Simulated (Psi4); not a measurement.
# AsH2 (SMILES [AsH2]) at UPBE/cc-pVTZ

What is the energy change on altering one bond length of AsH2 at UPBE/cc-pVTZ? 

The calculation is run with Psi4 1.11.

### 1 Starting point

AsH2: 3 atoms, total charge 0, spin state doublet. SMILES: `[AsH2]`. Geometry: relaxed at PBE0-D4/def2-TZVP.

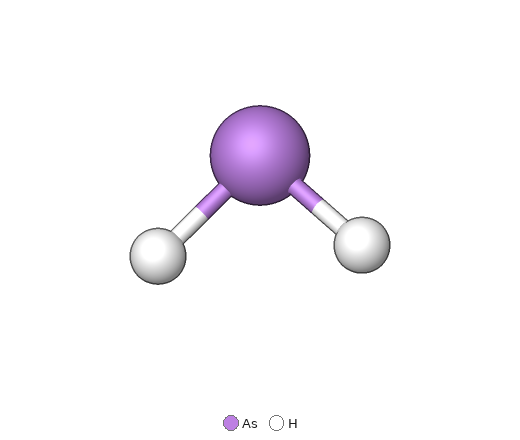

The structure, seen from a chosen angle (arsenic purple, hydrogen white).

### 2 Energy and forces at UPBE/cc-pVTZ

job.dat

```
memory 2200 mb

molecule {
  0 2
  As
  H 1 r2
  H 1 r3 2 a3

  r2 = 1.526345
  r3 = 1.526354
  a3 = 90.69861
  units angstrom
  symmetry c1
}

set reference uks
set puream true
set e_convergence 1e-09
set d_convergence 1e-08
set scf_type pk
set dft_radial_points 99
set dft_spherical_points 590
set maxiter 100

energy_value, wavefunction = gradient("pbe/cc-pVTZ", return_wfn=True)
oeprop(wavefunction, "DIPOLE", "WIBERG_LOWDIN_INDICES", "QUADRUPOLE")
print_variables()
```

The run is started by

```console
$ psi4 job.dat job.out -n 1
```

job.out:

```text
[...]
  Running in c1 symmetry.
[...]
  Nuclear repulsion =   23.125516259395312
[...]
  Multiplicity = 2
[...]
  Nalpha       = 18
  Nbeta        = 17
[...]
    Number of basis functions: 71
[...]
   @UKS iter   1: -2235.71081501363506   -1.99306e+00   2.88279e-02 ADIIS/DIIS
[...]
   @UKS iter  10: -2236.73532091899369   -1.40972e-11   5.49737e-09 DIIS
[...]
   @S^2 Observed:                7.533978887E-01
[...]
    Orbital Energies [Eh]
    ---------------------
    Alpha Occupied:
       1A   -424.136314     2A    -53.215187     3A    -47.598373
       4A    -47.596736     5A    -47.595728     6A     -6.742858
       7A     -4.847609     8A     -4.843962     9A     -4.840624
      10A     -1.521475    11A     -1.520624    12A     -1.518070
      13A     -1.516267    14A     -1.514641    15A     -0.573235
      16A     -0.331997    17A     -0.274355    18A     -0.210261
    Alpha Virtual:
      19A     -0.014211    20A      0.003118    21A      0.144186
      22A      0.153311    23A      0.180074    24A      0.182657
      25A      0.208952    26A      0.209633    27A      0.214897
[...]
  @UKS Final Energy: -2236.73532091899369
   => Energetics <=
    Nuclear Repulsion Energy =             23.1255162593953116
    One-Electron Energy =               -3160.9331835946040883
    Two-Electron Energy =                 984.4582435761578836
    DFT Exchange-Correlation Energy =     -83.3858971599422745
    Empirical Dispersion Energy =           0.0000000000000000
    VV10 Nonlocal Energy =                  0.0000000000000000
    Total Energy =                      -2236.7353209189936933
[...]
  -Total Gradient:
     Atom            X                  Y                   Z
    ------   -----------------  -----------------  -----------------
       1       -0.005031886143    -0.004973985417    -0.000000000000
       2        0.000481842989     0.004547344807     0.000000000000
       3        0.004549794114     0.000426393739    -0.000000000000
[...]
 Multipole Moments:
 ------------------------------------------------------------------------------------
     Multipole            Electronic (a.u.)      Nuclear  (a.u.)        Total (a.u.)
 ------------------------------------------------------------------------------------
 L = 1.  Multiply by 2.5417464519 to convert [e a0] to [Debye]
 Dipole X            :          1.4816979           -1.5618510           -0.0801531
 Dipole Y            :          1.4637265           -1.5429132           -0.0791867
 Dipole Z            :         -0.0000000            0.0000000           -0.0000000
 Magnitude           :                                                    0.1126724
 L = 2.  Multiply by 1.3450342976 to convert [e a0^2] to [Debye ang]
 Quadrupole XX       :        -22.7482419            8.1505006          -14.5977413
 Quadrupole XY       :         -0.1874878           -0.2673700           -0.4548578
[...]
```

Run time: 2.3 min. Hardware: 1 thread of Intel Xeon at 2.50GHz (Skylake/Cascade Lake), shared host; peak memory 1.4 GiB.

### 3 The distorted shape: a single-point energy at UPBE/cc-pVTZ

ash2.xyz

```xyz
3
AsH2
As    -1.576269    -0.047204    -0.861900
H      0.680410     0.795730     0.459110
H     -1.110049    -1.497794    -0.771430
```

calc.py

```python
import psi4

psi4.set_memory(2200000000)
psi4.set_num_threads(1)
psi4.core.set_output_file('ash2.out', False)

with open('ash2.xyz') as f:
    atoms = ''.join(f.readlines()[2:])
mol = psi4.geometry('0 2\n' + atoms + 'symmetry c1')

psi4.set_options({
    'reference': 'uks',
    'puream': True,
    'e_convergence': 1e-09,
    'd_convergence': 1e-08,
    'scf_type': 'pk',
    'dft_radial_points': 99,
    'dft_spherical_points': 590,
    'maxiter': 100,
})

result = psi4.energy('pbe/cc-pVTZ')
print('E =', round(result, 9))
```

The run is started by

```console
$ python calc.py
```

ash2.out:

```text
[...]
  Running in c1 symmetry.
[...]
  Nuclear repulsion =   17.964530883539734
[...]
  Multiplicity = 2
[...]
  Nalpha       = 18
  Nbeta        = 17
[...]
    Number of basis functions: 71
[...]
   @UKS iter   1: -2235.24076940791838   -1.74731e+00   2.97031e-02 DIIS/ADIIS
[...]
   @UKS iter  17: -2236.63688810989879   -1.40972e-11   8.14790e-09 DIIS
[...]
   @S^2 Observed:                1.241134258E+00
[...]
    Orbital Energies [Eh]
    ---------------------
    Alpha Occupied:
       1A   -424.161058     2A    -53.238374     3A    -47.621426
       4A    -47.621159     5A    -47.619065     6A     -6.765249
       7A     -4.868954     8A     -4.867889     9A     -4.862732
      10A     -1.543385    11A     -1.543356    12A     -1.539217
      13A     -1.538626    14A     -1.538144    15A     -0.567812
      16A     -0.310168    17A     -0.231353    18A     -0.220854
    Alpha Virtual:
      19A     -0.125166    20A     -0.010397    21A      0.128018
      22A      0.165949    23A      0.172904    24A      0.189967
      25A      0.202926    26A      0.203545    27A      0.208634
[...]
  @UKS Final Energy: -2236.63688810989879
   => Energetics <=
    Nuclear Repulsion Energy =             17.9645308835397337
    One-Electron Energy =               -3149.9748731194613356
    Two-Electron Energy =                 978.6627860839777213
    DFT Exchange-Correlation Energy =     -83.2893319579548432
    Empirical Dispersion Energy =           0.0000000000000000
    VV10 Nonlocal Energy =                  0.0000000000000000
    Total Energy =                      -2236.6368881098987913
[...]
 Multipole Moments:
 ------------------------------------------------------------------------------------
     Multipole            Electronic (a.u.)      Nuclear  (a.u.)        Total (a.u.)
 ------------------------------------------------------------------------------------
 L = 1.  Multiply by 2.5417464519 to convert [e a0] to [Debye]
 Dipole X            :         -3.4136446            3.1379543           -0.2756903
 Dipole Y            :          0.4350236           -0.6248533           -0.1898296
 Dipole Z            :         -0.0000000           -0.0000000           -0.0000000
 Magnitude           :                                                    0.3347244
[...]
```

The script printed:

```text
E = -2236.63688811
```

It took 66 s on 1 thread of Intel Xeon at 2.50GHz (Skylake/Cascade Lake), shared host; peak memory 1.4 GiB.

### 4 What came out

Level: UPBE/cc-pVTZ.

| quantity | value |
| --- | --- |
| first shape: total energy | -2236.73532 Eh |
| first shape: dipole moment | 0.29 D |
| first shape: HOMO energy (highest over α and β) | -5.72 eV |
| first shape: LUMO energy (lowest over α and β) | -4.14 eV |
| first shape: ⟨S²⟩ | 0.753 |
| first shape: largest force on an atom | 0.364 eV/Å |
| distorted shape: total energy | -2236.63689 Eh |
| distorted shape: dipole moment | 0.85 D |
| distorted shape: HOMO energy (highest over α and β) | -6.01 eV |
| distorted shape: LUMO energy (lowest over α and β) | -4.16 eV |
| distorted shape: ⟨S²⟩ | 1.241 |
| energy change with the As1–H2 bond stretched from 1.526 to 2.747 Å | 2.678 eV |

**Reading.** With the As1–H2 bond stretched from 1.526 to 2.747 Å the energy rises by 2.68 eV (62 kcal/mol). The first shape isn't relaxed at this level, so the change isn't measured from a minimum. The largest force (first shape) is 0.36 eV/Å: the shape isn't a stationary point for this species at this level. ⟨S²⟩ (distorted shape) is 1.24 where a pure doublet has 0.75: the reference is spin-contaminated.
